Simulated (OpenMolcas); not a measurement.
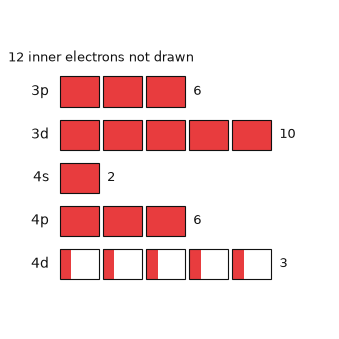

The outer shells of the leading configuration of the lowest level: a box for each of the 2l + 1 orbitals, shaded by the share of the shell that is filled, with the electron count at the right.

Run report: Tc⁴⁺ complex, multiconfigurational calculation (part 1 of 2)

System: Tc⁴⁺ with 6 ligands (F; octahedron, 1.938 Å), embedded in K2NaGaF6 by model potentials and point charges, whose field is part of the energies.
Method: state-averaged CASSCF, active space 3 electrons in the shell 4d, basis ANO-RCC-VTZP on the metal and ANO-RCC-VDZP on the ligands, DKH2 scalar Hamiltonian, spin-orbit coupling by RASSI with atomic mean-field integrals (OpenMolcas).

### The input
```
&GATEWAY
Basis set
Tc.ANO-RCC-VTZP.
Tc1 0.0 0.0 0.0 Angstrom
End of basis
Basis set
F.ANO-RCC-VDZP.
L1 1.938000 0.000000 0.000000 Angstrom
L2 0.000000 1.938000 0.000000 Angstrom
L3 0.000000 0.000000 1.938000 Angstrom
End of basis
Basis set
Na.EMB-AIMP.Barandiaran.6s3p.1s1p.ECP.K2NaGaF6.
PseudoCharge
* 3 symmetry-unique lattice sites within 7.6 angstrom
End of basis
Basis set
K.EMB-AIMP.Barandiaran.0s.0s.ECP.K2NaGaF6.
PseudoCharge
* 16 symmetry-unique lattice sites within 7.6 angstrom
End of basis
Basis set
Na.EMB-AIMP.Barandiaran.0s.0s.ECP.K2NaGaF6.
PseudoCharge
* 4 symmetry-unique lattice sites within 7.6 angstrom
End of basis
Basis set
F.EMB-AIMP.Barandiaran.0s.0s.ECP.K2NaGaF6.
PseudoCharge
* 39 symmetry-unique lattice sites within 7.6 angstrom
End of basis
Basis set
Ga.EMB-AIMP.Barandiaran.0s.0s.ECP.K2NaGaF6.
PseudoCharge
* 6 symmetry-unique lattice sites within 7.6 angstrom
End of basis
Symmetry
XYZ
AngMom=0.0 0.0 0.0
AMFI
RICD
XField
1521 Angstrom 0
* Evjen-weighted lattice charges
&SEWARD
&RASSCF
FileOrb=start.orb
Symmetry=1
Spin=4
nActEl=3 0 0
Inactive=24 24
Ras2=5 0
CIRoot=10 10 1
SDav=10
CIMx=300
Iter=150 100
PrWF=0.3
OrbListing=Nothing
MaxOrb=0
LevShft=1.0
>>> COPY $Project.JobIph JOB001
&RASSCF
FileOrb=start.orb
Symmetry=1
Spin=2
nActEl=3 0 0
Inactive=24 24
Ras2=5 0
CIRoot=40 40 1
SDav=40
CIMx=300
Iter=150 100
PrWF=0.3
OrbListing=Nothing
MaxOrb=0
LevShft=1.0
>>> COPY $Project.JobIph JOB002
&RASSI
NrOfJobIphs=2 10 40
1 2 3 4 5 6 7 8 9 10
1 2 3 4 5 6 7 8 9 10 11 12 13 14 15 16 17 18 19 20 21 22 23 24 25 26 27
28 29 30 31 32 33 34 35 36 37 38 39 40
IphNames
JOB001
JOB002
EJob
SpinOrbit
DIPRint=1.0
SOCoupling=1000.0
Subsets=2
Property=9
'ANGMOM' 1 'ANGMOM' 2 'ANGMOM' 3 'MLTPL  1' 1 'MLTPL  1' 2 'MLTPL  1' 3
'AMFI' 1 'AMFI' 2 'AMFI' 3
SOProperty=3
'ANGMOM' 1 'ANGMOM' 2 'ANGMOM' 3
```

The file start.orb holds starting orbitals from an earlier step. A driver script formed the levels outside the program, from RASSI's spin-orbit matrix and the active-space energies, averaged over the components of each term or state.

Command:
```bash
OMP_NUM_THREADS=1 MOLCAS_MEM=2457 MOLCAS_PROJECT=a pymolcas a.inp > a.log  # once for each step of the input, in one work folder
```

### Output (extracts)
```
--- SEWARD ---
Basis set label: TC.ANO-RCC...7S6P4D2F1G.

      Electronic valence basis set:
      ------------------
      Associated Effective Charge  43.000000 au
      Associated Actual Charge     43.000000 au
      Nuclear Model: Point charge

      Shell  nPrim  nBasis  Cartesian Spherical Contaminant
         s      21       7        X
         p      18       6        X
         d      13       4                 X
         f       6       2                 X
         g       4       1                 X
                  Relativistic Douglas-Kroll-Hess integrals:
                    - DKH order of Hamiltonian: 2
                    - DKH order of Properties : 0
                  Atomic mean-field integrals
--- RASSCF ---
Wave function specifications:
      -----------------------------

      Number of closed shell electrons          96
      Number of electrons in active shells       3
      Max number of holes in RAS1 space          0
      Max nr of electrons in RAS3 space          0
      Number of inactive orbitals               48
      Number of active orbitals                  5
      Number of secondary orbitals             123
      Spin quantum number                      1.5
      State symmetry                             1
Orbital specifications:
      -----------------------

      Symmetry species                           1   2
                                                ag  au
      Frozen orbitals                            0   0
      Inactive orbitals                         24  24
      Active orbitals                            5   0
      RAS1 orbitals                              0   0
      RAS2 orbitals                              5   0
      RAS3 orbitals                              0   0
      Secondary orbitals                        61  62
      Deleted orbitals                           0   0
      Number of basis functions                 90  86
      Number of CSFs                            10
      Number of root(s) required                10
      Iter CI   SX   CI       RASSCF       Energy    max ROT     max BLB   max BLB  Level Ln srch  Step   QN
          iter iter root      energy       change     param      element    value   shift minimum  type update
 Nr of preliminary CI iterations:   1
      Total energies have been shifted. Add                -4000.00 au
        1   1   11    0  -879.32162038    0.00E+00  -1.01E-01*  19  64 1 -2.84E-01*  1.09   0.00    SX    NO
        2   1   11    0  -880.41408703   -1.09E+00* -1.01E-01*  24  27 1  1.95E-01*  0.75   0.00    SX    NO
        3   1   11    0  -880.64720112   -2.33E-01* -4.93E-02   24  27 1  8.48E-02*  0.56   0.00    SX    NO
        4   1   11    0  -880.69171423   -4.45E-02* -2.07E-02   24  27 1  3.52E-02*  0.53   0.00    SX    NO
        5   1   11    0  -880.70039204   -8.68E-03* -1.57E-02   24  27 1  1.57E-02*  0.54   1.83    LS   YES
        6   1   10    0  -880.70263381   -2.24E-03*  4.34E-03   23  27 2  3.60E-03*  0.54   1.09    QN   YES
        7   1    9    0  -880.70287741   -2.44E-04*  1.29E-03    7  42 2 -1.92E-03*  0.54   1.35    QN   YES
        8   1    8    0  -880.70290875   -3.13E-05* -2.38E-04    7  45 2 -5.38E-04*  0.54   1.01    QN   YES
        9   1    7    0  -880.70291034   -1.59E-06*  1.11E-04   12  30 1 -1.34E-04*  0.54   1.19    QN   YES
       10   1    7    0  -880.70291069   -3.55E-07*  6.26E-05   19  26 1 -5.69E-05   0.54   1.32    QN   YES
       11   1    6    0  -880.70291075   -5.18E-08* -2.17E-05    9  47 2  2.30E-05   0.54   1.25    QN   YES
       12   1    5    0  -880.70291075   -7.61E-09  -9.81E-06   24  44 2  1.27E-05   0.54   1.69    QN   YES
      Convergence after 12 iterations
       13   1    5    0  -880.70291075   -1.80E-09  -9.81E-06   12  42 2  2.97E-06   0.54   1.69    QN   YES
      Natural orbitals and occupation numbers for root  1
      sym 1:   1.000000   1.000000   0.000000   1.000000   0.000000
      Natural orbitals and occupation numbers for root  2
      sym 1:   1.000000   0.999994   0.999994   0.000006   0.000006
      Natural orbitals and occupation numbers for root  3
      sym 1:   0.999979   0.000021   0.999979   1.000000   0.000021
::    RASSCF root number  1 Total energy:  -4880.88809824
::    RASSCF root number  2 Total energy:  -4880.74627189
::    RASSCF root number  3 Total energy:  -4880.74627189
::    RASSCF root number  4 Total energy:  -4880.74627189
::    RASSCF root number  5 Total energy:  -4880.70826000
::    RASSCF root number  6 Total energy:  -4880.70826000
::    RASSCF root number  7 Total energy:  -4880.70826000
::    RASSCF root number  8 Total energy:  -4880.59247121
::    RASSCF root number  9 Total energy:  -4880.59247121
::    RASSCF root number 10 Total energy:  -4880.59247121
--- RASSCF ---
Wave function specifications:
      -----------------------------

      Number of closed shell electrons          96
      Number of electrons in active shells       3
      Max number of holes in RAS1 space          0
      Max nr of electrons in RAS3 space          0
      Number of inactive orbitals               48
      Number of active orbitals                  5
      Number of secondary orbitals             123
      Spin quantum number                      0.5
      State symmetry                             1
Orbital specifications:
      -----------------------

      Symmetry species                           1   2
                                                ag  au
      Frozen orbitals                            0   0
      Inactive orbitals                         24  24
      Active orbitals                            5   0
      RAS1 orbitals                              0   0
      RAS2 orbitals                              5   0
      RAS3 orbitals                              0   0
      Secondary orbitals                        61  62
      Deleted orbitals                           0   0
      Number of basis functions                 90  86
      Number of CSFs                            40
      Number of root(s) required                40
      Iter CI   SX   CI       RASSCF       Energy    max ROT     max BLB   max BLB  Level Ln srch  Step   QN
          iter iter root      energy       change     param      element    value   shift minimum  type update
 Nr of preliminary CI iterations:   1
      Total energies have been shifted. Add                -4000.00 au
        1   1   10    0  -880.62602475    0.00E+00  -7.88E-03   16  27 1  7.53E-03*  0.52   0.00    SX    NO
        2   1    9    0  -880.62668920   -6.64E-04*  2.96E-03   19  28 1 -3.83E-03*  0.52   0.00    SX    NO
        3   1    9    0  -880.62682213   -1.33E-04*  1.37E-03   19  28 1 -2.07E-03*  0.52   0.00    SX    NO
        4   1    9    0  -880.62685364   -3.15E-05*  7.63E-04   19  28 1 -1.15E-03*  0.52   0.00    SX    NO
        5   1    8    0  -880.62686189   -8.25E-06*  8.39E-04   19  28 1 -6.50E-04*  0.52   2.10    LS   YES
        6   1    7    0  -880.62686501   -3.12E-06*  1.01E-04   16  27 1 -1.87E-04*  0.52   1.00    QN   YES
        7   1    7    0  -880.62686521   -2.00E-07*  1.03E-04   16  27 1 -1.10E-04*  0.52   2.02    LS   YES
        8   1    7    0  -880.62686529   -7.73E-08*  3.84E-05   11  42 2 -8.46E-05   0.52   1.11    QN   YES
        9   1    6    0  -880.62686531   -1.98E-08* -2.22E-05   16  27 1 -2.20E-05   0.52   1.12    QN   YES
       10   1    5    0  -880.62686531   -2.96E-09  -4.92E-06   17  32 2  8.15E-06   0.52   2.50    QN   YES
      Convergence after 10 iterations
       11   1    5    0  -880.62686531   -7.30E-10  -4.92E-06   18  30 1  1.83E-06   0.52   2.50    QN   YES
      Natural orbitals and occupation numbers for root  1
      sym 1:   1.002624   0.987312   0.002057   0.994198   0.013809
      Natural orbitals and occupation numbers for root  2
      sym 1:   0.986799   1.002111   0.013809   0.995224   0.002057
      Natural orbitals and occupation numbers for root  3
      sym 1:   0.993335   0.998806   0.003916   0.998976   0.004967
::    RASSCF root number  1 Total energy:  -4880.82003792
::    RASSCF root number  2 Total energy:  -4880.82003792
::    RASSCF root number  3 Total energy:  -4880.81706853
::    RASSCF root number  4 Total energy:  -4880.81706853
::    RASSCF root number  5 Total energy:  -4880.81706853
::    RASSCF root number  6 Total energy:  -4880.78035790
::    RASSCF root number  7 Total energy:  -4880.78035790
::    RASSCF root number  8 Total energy:  -4880.78035790
::    RASSCF root number  9 Total energy:  -4880.69263685
::    RASSCF root number 10 Total energy:  -4880.68281289
::    RASSCF root number 11 Total energy:  -4880.68281289
::    RASSCF root number 12 Total energy:  -4880.68281289
::    RASSCF root number 13 Total energy:  -4880.68008535
::    RASSCF root number 14 Total energy:  -4880.68008535
::    RASSCF root number 15 Total energy:  -4880.68008535
::    RASSCF root number 16 Total energy:  -4880.67225831
::    RASSCF root number 17 Total energy:  -4880.67225831
::    RASSCF root number 18 Total energy:  -4880.65537574
::    RASSCF root number 19 Total energy:  -4880.65537574
::    RASSCF root number 20 Total energy:  -4880.65537574
::    RASSCF root number 21 Total energy:  -4880.63401603
::    RASSCF root number 22 Total energy:  -4880.63401603
::    RASSCF root number 23 Total energy:  -4880.63401603
::    RASSCF root number 24 Total energy:  -4880.62371287
::    RASSCF root number 25 Total energy:  -4880.57650426
::    RASSCF root number 26 Total energy:  -4880.57650426
::    RASSCF root number 27 Total energy:  -4880.54380030
::    RASSCF root number 28 Total energy:  -4880.54380030
::    RASSCF root number 29 Total energy:  -4880.54380030
::    RASSCF root number 30 Total energy:  -4880.53652330
```

(Continued in part 2.) Outcome of the run: converged.

The OpenMolcas run behind this (15 atoms in its input) took 45 s on one thread of Intel Xeon Platinum 8259CL (Skylake/Cascade Lake). The host was shared with other jobs, which can slow a run.
